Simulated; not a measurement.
# Single-point calculation of Ti35O72 (part 1 of 2)

- system: Ti35O72 (defect cell, 107 atoms in the cell)
- method: DFT, HSE06, PAW, plane waves (unnamed code)

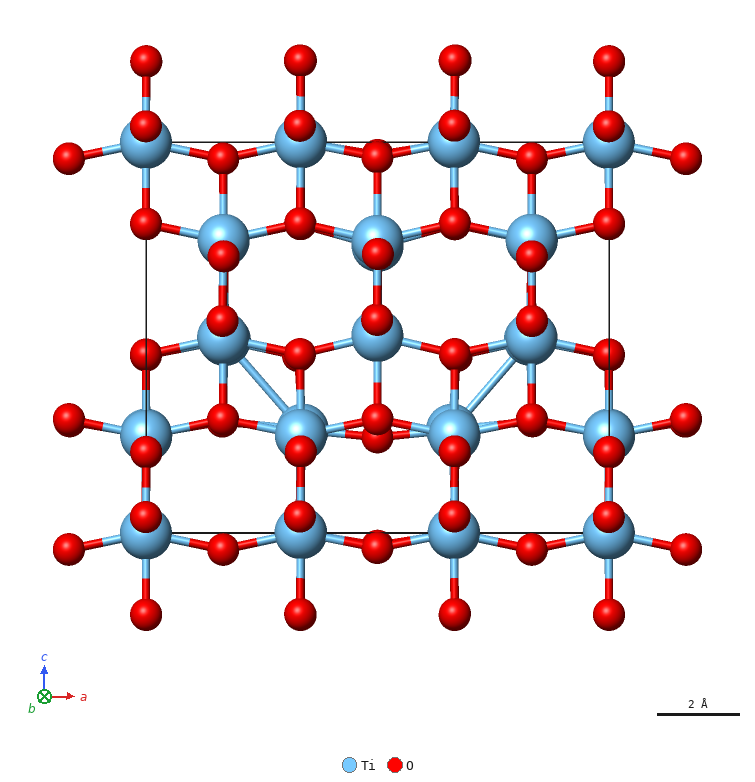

Fig. 1: The input geometry (ball-and-stick view of the cell of the calculation, along the b axis; bonded neighbours outside the cell are drawn too). An atom can appear more than once, as a periodic image.

Input
```yaml
crystal:
  lattice:
    - [11.311282, 0.000005, -0.000027]
    - [0.000005, 11.311282, -0.000027]
    - [-0.000023, -0.000023, 9.548388]
  atoms:
    - { symbol: Ti, position: [0.999437, 0.999904, 0.999790] }
    - { symbol: Ti, position: [0.999555, 0.334228, 0.998622] }
    - { symbol: Ti, position: [0.999147, 0.665912, 0.998477] }
    - { symbol: Ti, position: [0.333475, 0.000376, 0.001084] }
    - { symbol: Ti, position: [0.334952, 0.335236, 0.999898] }
    - { symbol: Ti, position: [0.334361, 0.665165, 0.999814] }
    - { symbol: Ti, position: [0.665170, 0.999975, 0.000937] }
    - { symbol: Ti, position: [0.664134, 0.335439, 0.999742] }
    - { symbol: Ti, position: [0.664255, 0.664689, 0.999629] }
    - { symbol: Ti, position: [0.000115, 0.166812, 0.249047] }
    - { symbol: Ti, position: [0.999489, 0.499826, 0.251842] }
    - { symbol: Ti, position: [0.000018, 0.832414, 0.249308] }
    - { symbol: Ti, position: [0.333969, 0.166647, 0.251146] }
    - { symbol: Ti, position: [0.338241, 0.499586, 0.264507] }
    - { symbol: Ti, position: [0.334480, 0.832271, 0.251298] }
    - { symbol: Ti, position: [0.665975, 0.166551, 0.250852] }
    - { symbol: Ti, position: [0.660725, 0.499545, 0.264336] }
    - { symbol: Ti, position: [0.665720, 0.832097, 0.250892] }
    - { symbol: Ti, position: [0.167212, 0.999609, 0.750235] }
    - { symbol: Ti, position: [0.167414, 0.333962, 0.748702] }
    - { symbol: Ti, position: [0.167367, 0.665170, 0.748230] }
    - { symbol: Ti, position: [0.499779, 0.000083, 0.747599] }
    - { symbol: Ti, position: [0.499934, 0.338846, 0.735128] }
    - { symbol: Ti, position: [0.499919, 0.661344, 0.735005] }
    - { symbol: Ti, position: [0.832786, 0.999531, 0.750428] }
    - { symbol: Ti, position: [0.833006, 0.333635, 0.748652] }
    - { symbol: Ti, position: [0.832865, 0.665727, 0.748400] }
    - { symbol: Ti, position: [0.166071, 0.166945, 0.499840] }
    - { symbol: Ti, position: [0.169790, 0.500016, 0.494074] }
    - { symbol: Ti, position: [0.166066, 0.833347, 0.499671] }
    - { symbol: Ti, position: [0.499413, 0.170852, 0.504699] }
    - { symbol: Ti, position: [0.499432, 0.829781, 0.505351] }
    - { symbol: Ti, position: [0.832481, 0.166940, 0.499723] }
    - { symbol: Ti, position: [0.828791, 0.500086, 0.494824] }
    - { symbol: Ti, position: [0.832480, 0.833400, 0.499573] }
    - { symbol: O, position: [0.000052, 0.999695, 0.207512] }
    - { symbol: O, position: [0.000283, 0.332507, 0.206161] }
    - { symbol: O, position: [0.000057, 0.666880, 0.206420] }
    - { symbol: O, position: [0.334165, 0.999750, 0.208919] }
    - { symbol: O, position: [0.332501, 0.333172, 0.209271] }
    - { symbol: O, position: [0.332056, 0.666162, 0.209201] }
    - { symbol: O, position: [0.666450, 0.999604, 0.209082] }
    - { symbol: O, position: [0.668389, 0.333183, 0.209268] }
    - { symbol: O, position: [0.667942, 0.665811, 0.209055] }
    - { symbol: O, position: [0.999614, 0.165973, 0.456933] }
    - { symbol: O, position: [0.999469, 0.500430, 0.454110] }
    - { symbol: O, position: [0.999571, 0.834658, 0.456784] }
    - { symbol: O, position: [0.332298, 0.165456, 0.457803] }
    - { symbol: O, position: [0.328205, 0.501156, 0.453013] }
    - { symbol: O, position: [0.332272, 0.835582, 0.458004] }
    - { symbol: O, position: [0.666917, 0.165636, 0.457889] }
    - { symbol: O, position: [0.670880, 0.500846, 0.453073] }
    - { symbol: O, position: [0.666647, 0.835148, 0.458171] }
    - { symbol: O, position: [0.999429, 0.166368, 0.040809] }
    - { symbol: O, position: [0.998623, 0.499946, 0.037732] }
    - { symbol: O, position: [0.999359, 0.833202, 0.040925] }
    - { symbol: O, position: [0.331416, 0.166523, 0.042338] }
    - { symbol: O, position: [0.330439, 0.499909, 0.032728] }
    - { symbol: O, position: [0.331995, 0.833143, 0.042193] }
    - { symbol: O, position: [0.666755, 0.166365, 0.042204] }
    - { symbol: O, position: [0.668586, 0.499746, 0.032061] }
    - { symbol: O, position: [0.665974, 0.833059, 0.042434] }
    - { symbol: O, position: [0.999818, 0.999637, 0.791964] }
    - { symbol: O, position: [0.999949, 0.333197, 0.790383] }
    - { symbol: O, position: [0.999808, 0.665507, 0.790596] }
    - { symbol: O, position: [0.332636, 0.999716, 0.793032] }
    - { symbol: O, position: [0.333691, 0.331565, 0.790485] }
    - { symbol: O, position: [0.333351, 0.667657, 0.790310] }
    - { symbol: O, position: [0.667025, 0.999272, 0.793403] }
    - { symbol: O, position: [0.666353, 0.331379, 0.790177] }
    - { symbol: O, position: [0.666345, 0.667093, 0.790237] }
    - { symbol: O, position: [0.166180, 0.166365, 0.291420] }
    - { symbol: O, position: [0.164488, 0.499009, 0.285324] }
    - { symbol: O, position: [0.166380, 0.832204, 0.291236] }
    - { symbol: O, position: [0.499839, 0.167626, 0.291163] }
    - { symbol: O, position: [0.499725, 0.499013, 0.244795] }
    - { symbol: O, position: [0.499753, 0.830369, 0.291304] }
    - { symbol: O, position: [0.833237, 0.166471, 0.291272] }
    - { symbol: O, position: [0.834582, 0.498590, 0.285897] }
    - { symbol: O, position: [0.832983, 0.831849, 0.291455] }
    - { symbol: O, position: [0.166291, 0.999980, 0.958532] }
    - { symbol: O, position: [0.166430, 0.333517, 0.957069] }
    - { symbol: O, position: [0.166375, 0.667372, 0.957301] }
    - { symbol: O, position: [0.499539, 0.000794, 0.961772] }
    - { symbol: O, position: [0.499755, 0.330821, 0.967437] }
    - { symbol: O, position: [0.499577, 0.668987, 0.966866] }
    - { symbol: O, position: [0.833132, 0.000071, 0.958712] }
    - { symbol: O, position: [0.833160, 0.332617, 0.957269] }
    - { symbol: O, position: [0.832985, 0.667931, 0.957142] }
    - { symbol: O, position: [0.164836, 0.999982, 0.542727] }
    - { symbol: O, position: [0.164447, 0.332866, 0.541339] }
    - { symbol: O, position: [0.164104, 0.667235, 0.541455] }
    - { symbol: O, position: [0.498985, 0.000135, 0.545440] }
    - { symbol: O, position: [0.498353, 0.328750, 0.546402] }
    - { symbol: O, position: [0.498176, 0.671414, 0.546546] }
    - { symbol: O, position: [0.833454, 0.999946, 0.542604] }
    - { symbol: O, position: [0.834041, 0.332606, 0.541656] }
    - { symbol: O, position: [0.833928, 0.667218, 0.541714] }
    - { symbol: O, position: [0.167581, 0.166570, 0.708044] }
    - { symbol: O, position: [0.169159, 0.499803, 0.708147] }
    - { symbol: O, position: [0.167312, 0.833181, 0.708258] }
    - { symbol: O, position: [0.501237, 0.165011, 0.713622] }
    - { symbol: O, position: [0.500510, 0.499889, 0.754761] }
    - { symbol: O, position: [0.500624, 0.835103, 0.714185] }
    - { symbol: O, position: [0.833049, 0.166326, 0.708248] }
    - { symbol: O, position: [0.831997, 0.499735, 0.708330] }
    - { symbol: O, position: [0.833219, 0.833369, 0.708110] }
  symmetry: { detect: false }
kpoints:
  mp_grid: { grid: [1, 1, 1], shift: [0.25, 0.25, 0.25] }
hamiltonian:
  xc: hse06
scf:
  occupations: { method: fermi_dirac, width: 0.01 }
output:
  forces: true
  eigenvalues: true
  populations: true
  eigenstates: { kpoints: [[0.25, 0.25, 0.25]], e_range: [-6.0, 6.0], localisation: true }
```

Launched with:
```bash
dft run in.yaml --threads 4 --pin off --max-ram 42750MiB --runs-dir r --events-out ev --progress --plain --backend cuda --devices 0, --max-vram 37GiB
```

The program's output
```
Pseudopotentials: kind: paw
Functional definition: HSE06
  parameter a = 0.25
  parameter omega = 0.11/bohr
  exchange = pbe_x - a*pbe_x_sr(omega) + a*exact_x_sr(omega)
  correlation = pbe_c
Crystal: 107 atoms, lattice volume = 1221.669 Å³
Basis set: ecut = 420 eV, 23803 PW (Γ), exchange–correlation on 160×160×128 points (8 copies of the dense FFT grid, shifted against one another)
Bands: 533, of which v1, the nominal top of the filled ones, is band 426 counted from 1 (425 counted from 0)
Symmetry: 1 space group operations
k-points: 1
Non-local potential: Ti, projectors of the file, l = 0: 3, l = 1: 2, l = 2: 3, l = 3: 1
Non-local potential: O, projectors of the file, l = 0: 2, l = 1: 2, l = 2: 1
PAW form: soft (Blöchl's): semilocal exchange-correlation on the pseudo side does not see the compensation charge
PAW frozen core: Ti, regenerated for the run's functional, and the local potential with it (the file was generated under x = pbe(κ = 0.804, μ = 0.2195149727645171), c = pbe(β = 0.06672455060314922))
PAW frozen core: O, regenerated for the run's functional, and the local potential with it (the file was generated under x = pbe(κ = 0.804, μ = 0.2195149727645171), c = pbe(β = 0.06672455060314922))
PAW one-centre angular grid: Ti, 590 points (default); XC on 64 Gauss nodes
PAW one-centre angular grid: O, 110 points (default); XC on 96 Gauss nodes
Initial density: superposition of atomic densities (neutral atoms: chi_scale 0, normalization atom), corrected by the library's trained network
Initial wavefunctions: pseudopotential atomic-orbital guess
Functional: x = pbe(κ = 0.804, μ = 0.2195149727645171), c = pbe(β = 0.06672455060314922), warm-up for x = pbe(κ = 0.804, μ = 0.2195149727645171) + 0.25 (exact − pbe) at short range (hse, ω = 0.20786987370883472 Å⁻¹), c = pbe(β = 0.06672455060314922); HSE06 as pw.x's `hse` composes it (authors' and Libxc's form: `xc: wpbeh`)
SCF iter   1: F=—  HF=-128480.521985 eV  |F-HF|=—  |Δ(HF+E_count)|=         —  Δρ=2.06e-2  dr2=1.26e1  ethr=1.77e-3  ⟨swp⟩=5.0  Hψ=2196  notcnv=0
preconditioner: auto → Kerker (q_TF=auto, 2.569 Å⁻¹)  [metal: Δε(μ)=0.003 eV  Ē_g=9.660 eV  σ=0.010 eV  W_gap=0.07  n_scr=330 (ndim 8)  ℏωp=25.4 eV  f_vac=0.102  D(μ)=99.55/eV (n_scr^D=1162)]
SCF iter   2: F=—  HF=-128480.034682 eV  |F-HF|=—  |Δ(HF+E_count)|=   4.87e-1  Δρ=1.90e-2  dr2=4.14e0  ethr=1.48e-3  ⟨swp⟩=3.0  Hψ=1081  notcnv=0
preconditioner: auto → none  [insulator: Δε(μ)=0.069 eV  Ē_g=9.699 eV  σ=0.010 eV  W_gap=0.94  n_scr=330 (ndim 8)  ℏωp=25.4 eV  f_vac=0.102  D(μ)=12.26/eV (n_scr^D=48)]
SCF iter   3: F=—  HF=-128479.995802 eV  |F-HF|=—  |Δ(HF+E_count)|=   3.89e-2  Δρ=1.77e-2  dr2=8.42e0  ethr=4.85e-4  ⟨swp⟩=6.0  Hψ=1366  notcnv=0
SCF iter   4: F=—  HF=-128479.493300 eV  |F-HF|=—  |Δ(HF+E_count)|=   5.03e-1  Δρ=6.90e-3  dr2=7.37e-1  ethr=4.85e-4  ⟨swp⟩=3.0  Hψ=1073  notcnv=0
SCF iter   5: F=—  HF=-128479.625760 eV  |F-HF|=—  |Δ(HF+E_count)|=   1.32e-1  Δρ=1.35e-2  dr2=4.71e0  ethr=8.66e-5  ⟨swp⟩=4.0  Hψ=1200  notcnv=0  recentre
SCF iter   6: F=—  HF=-128479.459581 eV  |F-HF|=—  |Δ(HF+E_count)|=   1.66e-1  Δρ=5.36e-3  dr2=5.47e-1  ethr=8.66e-5  ⟨swp⟩=3.0  Hψ=1071  notcnv=0
SCF iter   7: F=—  HF=-128479.457790 eV  |F-HF|=—  |Δ(HF+E_count)|=   1.79e-3  Δρ=4.59e-3  dr2=4.41e-1  ethr=6.42e-5  ⟨swp⟩=3.0  Hψ=1067  notcnv=0
SCF iter   8: F=—  HF=-128479.441031 eV  |F-HF|=—  |Δ(HF+E_count)|=   1.68e-2  Δρ=2.28e-3  dr2=1.07e-1  ethr=5.18e-5  ⟨swp⟩=4.0  Hψ=1069  notcnv=0
SCF iter   9: F=—  HF=-128479.438172 eV  |F-HF|=—  |Δ(HF+E_count)|=   2.86e-3  Δρ=1.03e-3  dr2=1.61e-2  ethr=1.26e-5  ⟨swp⟩=7.0  Hψ=1099  notcnv=0  defer=2
SCF iter  10: F=—  HF=-128479.437615 eV  |F-HF|=—  |Δ(HF+E_count)|=   5.57e-4  Δρ=9.10e-4  dr2=1.35e-2  ethr=1.89e-6  ⟨swp⟩=13.0  Hψ=1311  notcnv=0  defer=2
iter 11 solved again at ethr=9.97e-8 eV; its pass at ethr=1.58e-6 eV (dr2=8.49e-4 eV) is discarded
SCF iter  11: F=—  HF=-128479.437303 eV  |F-HF|=—  |Δ(HF+E_count)|=   3.12e-4  Δρ=3.57e-4  dr2=8.59e-4  ethr=9.97e-8  ⟨swp⟩=6.0  Hψ=2007  notcnv=0  defer=2
SCF iter  12: F=—  HF=-128479.437374 eV  |F-HF|=—  |Δ(HF+E_count)|=   7.08e-5  Δρ=2.43e-4  dr2=4.59e-4  ethr=9.97e-8  ⟨swp⟩=5.0  Hψ=968  notcnv=0
SCF iter  13: F=—  HF=-128479.437409 eV  |F-HF|=—  |Δ(HF+E_count)|=   3.49e-5  Δρ=2.48e-4  dr2=9.23e-4  ethr=5.38e-8  ⟨swp⟩=3.0  Hψ=965  notcnv=0
SCF iter  14: F=—  HF=-128479.437418 eV  |F-HF|=—  |Δ(HF+E_count)|=   8.98e-6  Δρ=2.37e-4  dr2=1.31e-3  ethr=5.38e-8  ⟨swp⟩=3.0  Hψ=963  notcnv=0
SCF iter  15: F=—  HF=-128479.437403 eV  |F-HF|=—  |Δ(HF+E_count)|=   1.43e-5  Δρ=8.25e-5  dr2=8.25e-5  ethr=5.38e-8  ⟨swp⟩=2.0  Hψ=961  notcnv=0
SCF iter  16: F=—  HF=-128479.437407 eV  |F-HF|=—  |Δ(HF+E_count)|=   3.14e-6  Δρ=5.53e-5  dr2=2.68e-5  ethr=9.68e-9  ⟨swp⟩=2.0  Hψ=961  notcnv=0
SCF iter  17: F=—  HF=-128479.437410 eV  |F-HF|=—  |Δ(HF+E_count)|=   3.37e-6  Δρ=3.88e-5  dr2=2.84e-5  ethr=3.15e-9  ⟨swp⟩=2.0  Hψ=961  notcnv=0
SCF iter  18: F=—  HF=-128479.437411 eV  |F-HF|=—  |Δ(HF+E_count)|=   6.94e-7  Δρ=3.39e-5  dr2=1.36e-5  ethr=3.15e-9  ⟨swp⟩=2.0  Hψ=961  notcnv=0
SCF iter  19: F=—  HF=-128479.437411 eV  |F-HF|=—  |Δ(HF+E_count)|=   4.17e-7  Δρ=1.80e-5  dr2=3.97e-6  ethr=1.60e-9  ⟨swp⟩=2.0  Hψ=961  notcnv=0
Initial density: handed on by an earlier stage of this run
Initial wavefunctions: those handed on with the density
Functional: x = pbe(κ = 0.804, μ = 0.2195149727645171) + 0.25 (exact − pbe) at short range (hse, ω = 0.20786987370883472 Å⁻¹), c = pbe(β = 0.06672455060314922); HSE06 as pw.x's `hse` composes it (authors' and Libxc's form: `xc: wpbeh`)
Exchange kernel: α = 0.2500, screened, ω = 0.2079 Å⁻¹, Wigner–Seitz truncation, v(0) = 932.1254 eV·Å³, q-mesh 1×1×1, nearest image of the exchange supercell L = 9.55 Å, pair-density grid 60×60×48, without the augmentation charges, whose exchange is taken in its separable form (sized by the pseudopotential files, 80×80×64 at the most), smooth part of the exchange summed in real space on grids 56×64
Frozen-core exchange: fock
eigensolver tolerance schedule calibrated: the retry pair's looser diagonalisation under-reported the residual by θ = 0.41 (0.21/decade); ethr = c·dr2/N_el runs at the constant in force after the calibration composes with the one it found (an armed cap, an earlier calibration), c = 2.2e-2
preconditioner: auto → none  [insulator: Δε(μ)=0.143 eV  Ē_g=12.625 eV  σ=0.010 eV  W_gap=1.00  n_scr=330 (ndim 8)  ℏωp=25.4 eV  f_vac=0.102  D(μ)=0.32/eV (n_scr^D=0)]
hybrid outer 1: dexx = +6.935e-1 eV, tail = 3.33e-1 eV
preconditioner: auto → none  [insulator: Δε(μ)=0.218 eV  Ē_g=12.003 eV  σ=0.010 eV  W_gap=1.00  n_scr=330 (ndim 8)  ℏωp=25.4 eV  f_vac=0.104  D(μ)=0.01/eV (n_scr^D=0)]
hybrid outer 2: dexx = +2.177e-2 eV, tail = 2.24e-2 eV, Δε = 1.11e-1 eV (about 4.06e-2 eV left of the loop's levels), ΔF = 1.51e-1 eV/Å (tail 2.27e-1)
preconditioner: auto → none  [insulator: Δε(μ)=0.235 eV  Ē_g=11.936 eV  σ=0.010 eV  W_gap=1.00  n_scr=330 (ndim 8)  ℏωp=25.4 eV  f_vac=0.104  D(μ)=0.00/eV (n_scr^D=0)]
hybrid outer 3: dexx = +1.671e-2 eV, tail = 9.87e-2 eV, Δε = 5.46e-2 eV (about 2.15e-2 eV left of the loop's levels), ΔF = 2.02e-1 eV/Å (tail 1.43e0)
preconditioner: auto → none  [insulator: Δε(μ)=0.249 eV  Ē_g=11.922 eV  σ=0.010 eV  W_gap=1.00  n_scr=330 (ndim 8)  ℏωp=25.4 eV  f_vac=0.104  D(μ)=0.00/eV (n_scr^D=0)]
Mixer restart at iter 11: flushing history
SCF iter  20: F=—  HF=-128449.223646 eV  |F-HF|=—  |Δ(HF+E_count)|=   7.25e-7  Δρ=8.49e-6  dr2=1.50e-6  ethr=5.29e-10  ⟨swp⟩=6.0  Hψ=1140  notcnv=0
SCF iter  21: F=—  HF=-128449.223646 eV  |F-HF|=—  |Δ(HF+E_count)|=   1.83e-8  Δρ=5.49e-6  dr2=5.32e-7  ethr=1.42e-10  ⟨swp⟩=5.0  Hψ=1170  notcnv=0  defer=6
SCF iter  22: F=—  HF=-128449.223646 eV  |F-HF|=—  |Δ(HF+E_count)|=   9.58e-8  Δρ=4.77e-6  dr2=4.32e-7  ethr=4.23e-11  ⟨swp⟩=7.0  Hψ=1170  notcnv=0  defer=4
SCF iter  23: F=—  HF=-128449.223646 eV  |F-HF|=—  |Δ(HF+E_count)|=   3.68e-8  Δρ=4.74e-6  dr2=6.15e-7  ethr=3.84e-11  ⟨swp⟩=10.0  Hψ=1131  notcnv=0  defer=2
SCF iter  24: F=—  HF=-128449.223646 eV  |F-HF|=—  |Δ(HF+E_count)|=   1.13e-8  Δρ=5.25e-6  dr2=8.02e-7  ethr=3.84e-11  ⟨swp⟩=6.0  Hψ=1153  notcnv=0
SCF iter  25: F=-128449.223646 eV  HF=-128449.223646 eV  |F-HF|=8.59e-8  |Δ(HF+E_count)|=   6.81e-9  Δρ=1.96e-6  dr2=1.09e-7  ethr=3.84e-11  ⟨swp⟩=5.0  Hψ=983  notcnv=0  defer=4
SCF 5 stopped early in 25 iterations: F = -128449.223646 eV  dr2 = 1.09e-7
  Residual-converged pass: ⟨swp⟩=3.0  Hψ=957  notcnv=0  max |occ|·‖R‖ = 4.9e-6 eV (tolerance 6.7e-6 eV)  dr2=1.02e-7  dr2_onsite=1.85e-9  max |Δocc| = 4.9e-15
  greatest PAW one-centre occupation: 1.000 electrons in one spin orbital (limit 2), on the Ti atom at site 5 (counted from 0), in its partial waves of l = 0
hybrid outer 4: dexx = +5.763e-3 eV, tail = 3.23e-4 eV, Δε = 2.98e-2 eV (about 1.70e-2 eV left of the loop's levels), ΔF = 6.92e-2 eV/Å (tail 3.94e-2)
```

Time and hardware: the HSE06 single point behind this (107 atoms in its input) took 2.2 min (wall time) on one NVIDIA H100 GPU, with 4 threads of AMD EPYC 7R13. The host was shared, and the unnamed code was a development build.
